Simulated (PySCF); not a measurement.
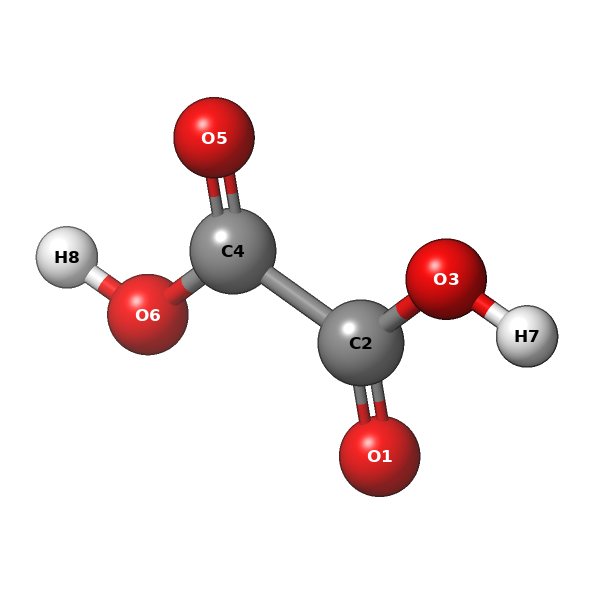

The computed structure is the end point of a GFN2-xTB optimisation. No frequency run is at hand to confirm it as a minimum. Method: B3LYP/pcJ-1 indirect spin-spin coupling, non-relativistic, gas phase (PySCF 2.14.0). Isotopes: 13C, 1H, 17O.

Give the spin–spin coupling constants of these pairs, with the number of bonds between them: O1/C2, C4/O6, O6/H8, C2/O6, O3/C4, O1/O6, O3/O5, O3/O6.

```tsv
pair	bonds apart	J (Hz)
O1, C2	1	29.5
C4, O6	1	29.8
O6, H8	1	−81.3
C2, O6	2	−29.1
O3, C4	2	−29.1
O1, O6	3	0.8
O3, O5	3	0.8
O3, O6	3	5.0
```

Cost: the B3LYP/pcJ-1 indirect spin-spin coupling run behind this (8 atoms in its input) needed 44 s of wall time on one thread (processor not recorded).
